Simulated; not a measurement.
# Amorphous Ga2O3: valence band and core levels, part 3 of 7

Wanted: XPS lines and valence band of amorphous Ga2O3, from a random start taken through short hot and cool dynamics.

DFT, PBE, plane-wave PAW, default files, scalar-relativistic.

So far. Step 3 (Dynamics at 3000 K): Beyond half the shortest lattice vector, 3.9 Å, g(r) counts periodic images.

## 4. Dynamics at 1650 K

A short run with the thermostat set to 1650 K, starting from rest and too brief to equilibrate, lets it settle further; the cutoff and mesh are cut down, since only a plausible structure is wanted.

input.yaml reads:

```yaml
crystal:
  lattice:
    - [7.7740536044, 0.0, 0.0]
    - [0.0, 7.7740536044, 0.0]
    - [0.0, 0.0, 7.7740536044]
  atoms:
    - { symbol: Ga, position: [0.6012089805, 0.898583556, 0.7092958071] }
    - { symbol: Ga, position: [0.26579294, 0.2177230877, 0.7200577436] }
    - { symbol: Ga, position: [-0.028950414, 0.717775468, 0.9756549252] }
    - { symbol: Ga, position: [0.5744304003, 0.298274578, 0.2176909687] }
    - { symbol: Ga, position: [0.2363031818, 0.5474737517, 0.5172384514] }
    - { symbol: Ga, position: [0.6020652354, 0.8540820181, 0.1468147518] }
    - { symbol: Ga, position: [0.3635497271, 0.6153311452, 0.0664504131] }
    - { symbol: Ga, position: [0.7402731474, 0.6165009524, 0.3910045905] }
    - { symbol: Ga, position: [0.5977653247, 0.3309944137, 0.6597232413] }
    - { symbol: Ga, position: [0.8719825059, 0.1873984627, 0.9441541195] }
    - { symbol: Ga, position: [0.1289603294, 0.8976357496, 0.6234437866] }
    - { symbol: Ga, position: [0.6785216771, 0.5258399683, 0.9046929607] }
    - { symbol: Ga, position: [0.9245192253, 0.239600211, 0.5507017365] }
    - { symbol: Ga, position: [0.0967490417, -0.0819682381, 0.25827953] }
    - { symbol: Ga, position: [1.0418751567, 0.3611735235, 0.2397176402] }
    - { symbol: Ga, position: [0.3120150913, 1.0866247817, 0.0214088602] }
    - { symbol: O, position: [0.0914760675, 0.3806315184, 0.5694730827] }
    - { symbol: O, position: [0.3142207864, 0.8358626711, 0.1191891223] }
    - { symbol: O, position: [0.5220411822, 0.4011997744, 0.4259651844] }
    - { symbol: O, position: [0.7908158598, 0.4463485308, 0.7023328328] }
    - { symbol: O, position: [0.7905228613, 0.7646759365, 0.7846554184] }
    - { symbol: O, position: [0.640667094, 0.8406622426, 0.4356901182] }
    - { symbol: O, position: [1.0069799911, 0.4750209618, -0.0022235377] }
    - { symbol: O, position: [0.7670397979, 0.168870785, 0.1523384232] }
    - { symbol: O, position: [0.6429095744, 0.5940758929, 0.1739056025] }
    - { symbol: O, position: [0.5745639519, 0.1069715221, 0.7031153099] }
    - { symbol: O, position: [0.4587925354, 0.7021991774, -0.1093471077] }
    - { symbol: O, position: [0.8953581911, 0.0709634867, 0.7365373867] }
    - { symbol: O, position: [0.2378659558, 0.4905885517, 0.2724736831] }
    - { symbol: O, position: [0.5332270942, 0.3261933313, -0.0363060216] }
    - { symbol: O, position: [-0.0083259665, 1.0236744208, 0.439803614] }
    - { symbol: O, position: [0.2393768753, 0.0786346912, 0.5315622999] }
    - { symbol: O, position: [0.1159824072, 0.8614473601, 0.855647327] }
    - { symbol: O, position: [0.486557398, 0.7351062136, 0.5011034257] }
    - { symbol: O, position: [0.3843197235, 0.4523384847, 0.7109784567] }
    - { symbol: O, position: [0.1068878547, 0.1670097146, 0.143146924] }
    - { symbol: O, position: [0.9062833385, 0.8069417916, 0.164224492] }
    - { symbol: O, position: [0.101612929, 0.7270121784, 0.4436177499] }
    - { symbol: O, position: [0.8527937608, 0.4228751555, 0.3443596267] }
    - { symbol: O, position: [0.4587042049, 0.1032547952, 0.1970000895] }
kpoints:
  mp_grid: { grid: [1, 1, 1] }
scf:
  occupations: { method: fermi_dirac, width: 0.1 }
  n_extra_bands: 26
hamiltonian:
  xc: pbe
  pseudopotentials: { kind: paw }
output:
  forces: true
basis:
  ecutwfc: 320
md:
  timestep: 1.5
  n_steps: 120
  ensemble: nvt_langevin
  temperature: 1650
  seed: 2
```

Run with:

```
$ dft run input.yaml --threads 8 --pin off --max-ram 40960MiB --backend cuda --events-out ev --progress --plain --runs-dir out
```

Numbers of over 12 decimals in the logs are rounded to 6 here.

The program printed:

```text
[...]
Crystal: 40 atoms, lattice volume = 469.832 Å³
Basis set: ecut = 320 eV, 6043 PW (Γ), exchange–correlation on 96×96×96 points (8 copies of the dense FFT grid, shifted against one another)
Bands: 202, of which v1, the nominal top of the filled ones, is band 176 counted from 1 (175 counted from 0)
Symmetry: 1 space group operations
k-points: 1
[...]
SCF iter   1: F=—  HF=-74122.371847 eV  |F-HF|=—  |Δ(HF+E_count)|=         —  Δρ=1.50e-2  dr2=6.32e-1  ethr=1.77e-3  ⟨swp⟩=5.0  Hψ=674  notcnv=0  defer=8
[...]
SCF iter   2: F=—  HF=-74122.504846 eV  |F-HF|=—  |Δ(HF+E_count)|=   1.33e-1  Δρ=1.36e-2  dr2=8.65e-1  ethr=1.79e-4  ⟨swp⟩=2.0  Hψ=423  notcnv=0  defer=14
[...]
SCF iter  15: F=-74122.328862 eV  HF=-74122.328862 eV  |F-HF|=1.06e-8  |Δ(HF+E_count)|=  9.75e-10  Δρ=2.07e-6  dr2=1.70e-8  ethr=1.14e-11  ⟨swp⟩=4.0  Hψ=613  notcnv=0
SCF 1 converged in 15 iterations: F = -74122.328862 eV  dr2 = 1.70e-8
[...]
md step     0: t =     0.00 fs  T =     0.0 K  F+E_penalty+E_count = -74122.32886167 eV  E_kin = 0.000000 eV  (15 SCF iters)
[...]
SCF 2 converged in 10 iterations: F = -74122.470403 eV  dr2 = 2.03e-8
md step     1: t =     1.50 fs  T =    81.3 K  F+E_penalty+E_count = -74122.47040289 eV  E_kin = 0.420595 eV  (10 SCF iters)
[...]
SCF 3 converged in 9 iterations: F = -74122.879942 eV  dr2 = 2.27e-8
md step     2: t =     3.00 fs  T =   215.3 K  F+E_penalty+E_count = -74122.87994206 eV  E_kin = 1.113187 eV  (9 SCF iters)
[... from here on, the SCF cycles and remarks between the steps are left out ...]
md step     4: t =     6.00 fs  T =   533.5 K  F+E_penalty+E_count = -74124.28540406 eV  E_kin = 2.758528 eV  (13 SCF iters)
md step     7: t =    10.50 fs  T =  1143.6 K  F+E_penalty+E_count = -74126.65482026 eV  E_kin = 5.912905 eV  (9 SCF iters)
md step    10: t =    15.00 fs  T =  1581.3 K  F+E_penalty+E_count = -74128.30593758 eV  E_kin = 8.176024 eV  (10 SCF iters)
md step    13: t =    19.50 fs  T =  1612.5 K  F+E_penalty+E_count = -74128.83063900 eV  E_kin = 8.337070 eV  (8 SCF iters)
md step    16: t =    24.00 fs  T =  1496.8 K  F+E_penalty+E_count = -74128.35812212 eV  E_kin = 7.739081 eV  (7 SCF iters)
md step    19: t =    28.50 fs  T =  1342.0 K  F+E_penalty+E_count = -74127.66080443 eV  E_kin = 6.938431 eV  (8 SCF iters)
md step    22: t =    33.00 fs  T =  1348.9 K  F+E_penalty+E_count = -74127.58919764 eV  E_kin = 6.974277 eV  (7 SCF iters)
md step    25: t =    37.50 fs  T =  1467.4 K  F+E_penalty+E_count = -74128.14097069 eV  E_kin = 7.587105 eV  (8 SCF iters)
md step    27: t =    40.50 fs  T =  1690.2 K  F+E_penalty+E_count = -74128.60997538 eV  E_kin = 8.739218 eV  (8 SCF iters)
md step    28: t =    42.00 fs  T =  1779.4 K  F+E_penalty+E_count = -74128.81821367 eV  E_kin = 9.200195 eV  (8 SCF iters)
md step    29: t =    43.50 fs  T =  1788.7 K  F+E_penalty+E_count = -74129.00632941 eV  E_kin = 9.248278 eV  (8 SCF iters)
md step    30: t =    45.00 fs  T =  1716.2 K  F+E_penalty+E_count = -74129.15449571 eV  E_kin = 8.873635 eV  (11 SCF iters)
md step    31: t =    46.50 fs  T =  1852.4 K  F+E_penalty+E_count = -74129.27022179 eV  E_kin = 9.577454 eV  (7 SCF iters)
md step    32: t =    48.00 fs  T =  1842.3 K  F+E_penalty+E_count = -74129.34439364 eV  E_kin = 9.525556 eV  (7 SCF iters)
md step    33: t =    49.50 fs  T =  1861.0 K  F+E_penalty+E_count = -74129.35380502 eV  E_kin = 9.621940 eV  (8 SCF iters)
md step    34: t =    51.00 fs  T =  1819.3 K  F+E_penalty+E_count = -74129.28543375 eV  E_kin = 9.406427 eV  (8 SCF iters)
md step    35: t =    52.50 fs  T =  1742.6 K  F+E_penalty+E_count = -74129.12554297 eV  E_kin = 9.009918 eV  (8 SCF iters)
md step    36: t =    54.00 fs  T =  1769.5 K  F+E_penalty+E_count = -74128.91526714 eV  E_kin = 9.148919 eV  (8 SCF iters)
md step    37: t =    55.50 fs  T =  1833.4 K  F+E_penalty+E_count = -74128.68473911 eV  E_kin = 9.479617 eV  (8 SCF iters)
md step    38: t =    57.00 fs  T =  1763.0 K  F+E_penalty+E_count = -74128.44681641 eV  E_kin = 9.115425 eV  (8 SCF iters)
md step    39: t =    58.50 fs  T =  1661.3 K  F+E_penalty+E_count = -74128.22708874 eV  E_kin = 8.589641 eV  (8 SCF iters)
md step    40: t =    60.00 fs  T =  1583.8 K  F+E_penalty+E_count = -74128.06118923 eV  E_kin = 8.188712 eV  (10 SCF iters)
md step    41: t =    61.50 fs  T =  1494.8 K  F+E_penalty+E_count = -74127.98508144 eV  E_kin = 7.728808 eV  (8 SCF iters)
md step    42: t =    63.00 fs  T =  1400.3 K  F+E_penalty+E_count = -74127.95187389 eV  E_kin = 7.240187 eV  (8 SCF iters)
md step    43: t =    64.50 fs  T =  1404.1 K  F+E_penalty+E_count = -74127.96665451 eV  E_kin = 7.259586 eV  (8 SCF iters)
md step    44: t =    66.00 fs  T =  1415.7 K  F+E_penalty+E_count = -74128.07757578 eV  E_kin = 7.319696 eV  (8 SCF iters)
md step    45: t =    67.50 fs  T =  1396.4 K  F+E_penalty+E_count = -74128.30083883 eV  E_kin = 7.220001 eV  (8 SCF iters)
md step    46: t =    69.00 fs  T =  1443.0 K  F+E_penalty+E_count = -74128.61655487 eV  E_kin = 7.460827 eV  (8 SCF iters)
md step    47: t =    70.50 fs  T =  1504.1 K  F+E_penalty+E_count = -74129.00005589 eV  E_kin = 7.776576 eV  (8 SCF iters)
md step    48: t =    72.00 fs  T =  1607.3 K  F+E_penalty+E_count = -74129.45005418 eV  E_kin = 8.310231 eV  (8 SCF iters)
md step    49: t =    73.50 fs  T =  1698.0 K  F+E_penalty+E_count = -74129.92949680 eV  E_kin = 8.779437 eV  (7 SCF iters)
md step    50: t =    75.00 fs  T =  1790.4 K  F+E_penalty+E_count = -74130.39304255 eV  E_kin = 9.257186 eV  (10 SCF iters)
[...]
SCF iter   1: F=—  HF=-74130.809628 eV  |F-HF|=—  |Δ(HF+E_count)|=         —  Δρ=7.52e-4  dr2=6.89e-4  ethr=2.10e-6  ⟨swp⟩=4.0  Hψ=556  notcnv=0  defer=10
[...]
SCF iter   7: F=-74130.810595 eV  HF=-74130.810595 eV  |F-HF|=4.85e-9  |Δ(HF+E_count)|=   3.91e-8  Δρ=2.69e-6  dr2=3.22e-8  ethr=1.14e-11  ⟨swp⟩=2.0  Hψ=729  notcnv=0
SCF 52 converged in 7 iterations: F = -74130.810595 eV  dr2 = 3.22e-8
md step    51: t =    76.50 fs  T =  1844.8 K  F+E_penalty+E_count = -74130.81059502 eV  E_kin = 9.538205 eV  (7 SCF iters)
[...]
SCF iter   1: F=—  HF=-74131.174565 eV  |F-HF|=—  |Δ(HF+E_count)|=         —  Δρ=7.43e-4  dr2=7.64e-4  ethr=1.96e-6  ⟨swp⟩=4.0  Hψ=564  notcnv=0  defer=10
[...]
SCF iter   2: F=—  HF=-74131.173823 eV  |F-HF|=—  |Δ(HF+E_count)|=
```

It took 21 s on 1 × NVIDIA GB200 with 8 threads of Arm Neoverse V2, shared host; peak memory 1 GiB.

The trajectory, sampled:

| time (fs) | T (K) | potential (meV/atom) |
| --- | --- | --- |
| 0.0 | 0 | 0.0 |
| 12.0 | 1315 | -124.7 |
| 24.0 | 1497 | -150.7 |
| 36.0 | 1443 | -139.6 |
| 48.0 | 1842 | -175.4 |
| 60.0 | 1584 | -143.3 |
| 72.0 | 1607 | -178.0 |
| 84.0 | 1998 | -235.2 |
| 96.0 | 1676 | -240.8 |
| 108.0 | 1433 | -230.9 |
| 120.0 | 1516 | -213.7 |
| 132.0 | 1445 | -201.4 |
| 144.0 | 1478 | -218.9 |
| 156.0 | 1625 | -215.6 |
| 168.0 | 1694 | -234.4 |
| 180.0 | 1829 | -266.5 |

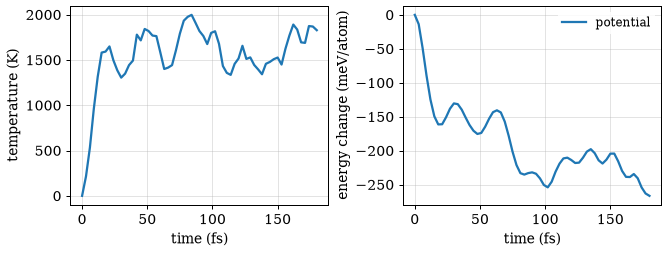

Temperature and energies against time.

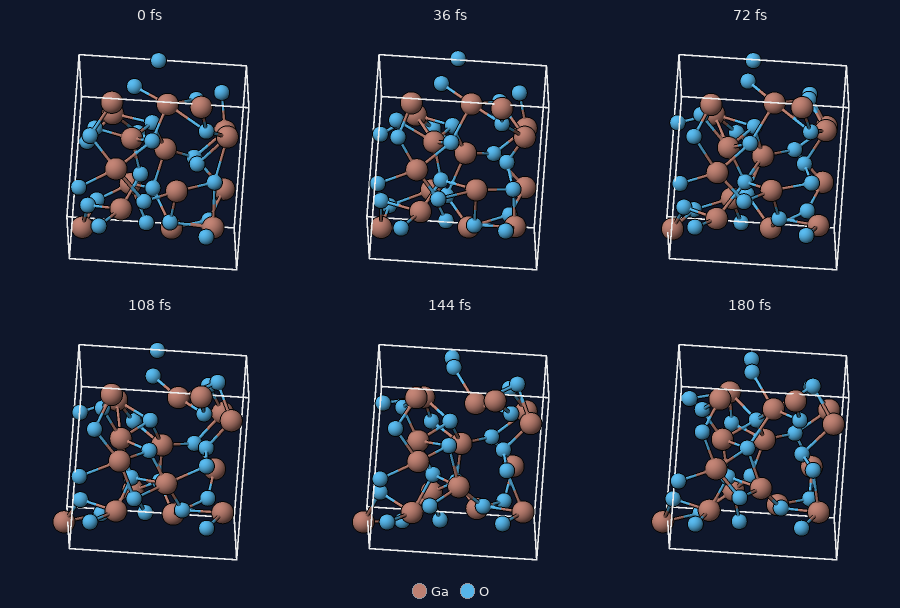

6 frames of the run. Bonds to atoms that aren't drawn are left out.

Mean square displacement at the end: Ga 0.51 Å², O 0.59 Å².

Positions (Å) and forces (eV/Å) at 180.0 fs:

```xyz
40
Lattice="7.774 0.000 0.000 0.000 7.774 0.000 0.000 0.000 7.774" Properties=species:S:1:pos:R:3:forces:R:3 pbc="T T T"
Ga    4.169    7.278    5.538   -1.593   -2.245    0.483
Ga    1.836    2.446    6.145    1.011   -1.384    1.434
Ga   -0.285    5.332    7.374    0.405    0.619   -1.402
Ga    4.059    1.834    1.002    0.608    2.492   -0.406
Ga    1.915    4.219    4.005    0.967   -0.484    0.841
Ga    5.101    6.862    1.527    3.781    1.172    0.495
Ga    2.883    5.010    1.190    0.151   -1.731   -1.958
Ga    5.561    4.100    2.601    1.708   -1.960    3.087
Ga    4.528    2.179    4.553   -2.474    0.386   -0.660
Ga    6.671    1.852    7.013   -1.976   -1.833    0.964
Ga    0.178    7.152    5.186    0.921   -0.412   -0.376
Ga    4.853    4.428    6.242   -2.184   -0.104    0.405
Ga    7.259    1.897    3.825    1.043   -0.586    2.235
Ga    0.441   -1.232    2.483    0.807   -3.397   -1.972
Ga    8.353    3.007    1.147    2.755   -1.699   -0.037
Ga    2.239    7.560   -0.159   -0.264   -0.102   -1.292
O     1.095    2.664    4.488    0.665    0.773    0.143
O     1.848    6.512    1.311   -0.941   -1.265    1.003
O     4.348    2.569    2.740    0.076   -0.023   -0.331
O     5.907    3.321    4.567    1.297    0.952    0.259
O     6.157    5.635    6.128    0.549    1.179    0.089
O     5.544    6.451    3.623   -0.743    0.034   -1.497
O     7.658    3.403   -0.504   -0.152    2.708   -0.597
O     5.802    1.187    0.745    1.904    0.553   -0.849
O     4.675    5.129    1.499   -1.144   -1.257   -0.915
O     4.850    1.132    5.994    0.770    0.282   -0.042
O     3.644    6.213   -0.620    0.986    0.338   -1.102
O     7.502    1.127    5.602   -1.172   -1.121   -0.289
O     1.975    3.714    2.249    0.751    1.027   -2.182
O     3.495    3.350   -0.185    0.236   -0.786    1.776
O     0.008    7.956    3.255   -1.317    3.564    2.624
O     2.285    0.593    5.819    1.652   -0.730   -0.336
O     1.133    6.211    6.467   -1.368   -0.148    2.191
O     4.139    5.922    4.006    0.559    1.553    1.436
O     3.348    3.721    5.284   -1.246   -0.685   -1.810
O     1.206    1.519    0.112    0.544   -0.221    0.742
O     6.926    6.068    1.179   -0.142    0.202    0.829
O     0.841    5.634    4.130   -0.969    1.422   -1.951
O     7.294    3.094    2.529   -2.990    2.084   -1.214
O     3.742    0.133    1.353   -3.471    0.835    0.182
```

The pair distribution g(r) has structure finer than the step of the table below, so its rows give means over 0.5 Å, whole bins alone (the curve runs from 0.0340 to 5.41 Å). Peaks (Å: height): O–O 1.53: 0.815, 2.62: 2.30, 3.23: 1.71, 3.50: 1.34, 4.93: 1.37, 5.20: 1.24; O–Ga 1.87: 6.03, 4.39: 1.56; Ga–Ga 2.89: 2.44, 3.23: 2.42, 3.57: 1.35, 3.78: 1.73, 4.25: 1.10, 5.20: 1.63, 5.34: 1.17.

From the last frames. The pair distribution g(r) by r; means over each step:

| r (Å) | O–O | O–Ga | Ga–Ga |
| --- | --- | --- | --- |
| 1.0 | 0 | 0 | 0 |
| 1.5 | 0.111 | 0.410 | 0 |
| 2.0 | 0 | 3.09 | 0 |
| 2.5 | 1.33 | 0.478 | 0.254 |
| 3.0 | 1.60 | 0.509 | 1.92 |
| 3.5 | 1.01 | 0.799 | 1.40 |
| 4.0 | 0.688 | 1.14 | 0.919 |
| 4.5 | 0.879 | 1.40 | 0.542 |
| 5.0 | 1.16 | 1.01 | 1.00 |

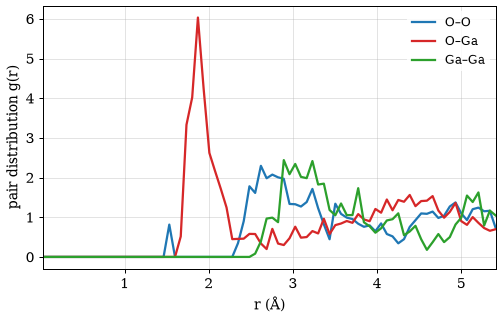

Pair distribution g(r) against r.

Beyond half the shortest lattice vector, 3.9 Å, g(r) counts periodic images.

Numbers from this step:

- free energy: -74132.9901 eV
- Fermi energy: 8.988 eV
- gap by band count: 2.359 eV

[end of part 3 of 7]

[Logs are printed without paths, hosts, clocks, repeated set-up lines and the standing remarks that a program may print on its own settings, such as how far it seeks lower states.]

[Hosts, paths, dates, database ids (printed as entryN), source tags and the programs' standing remarks are cut or masked in the printed files.]

[Maps of the electrostatic potential energy from the program leave out the sawtooth potential of an applied field or a dipole correction, so their vacuum need not be flat; work functions include it.]
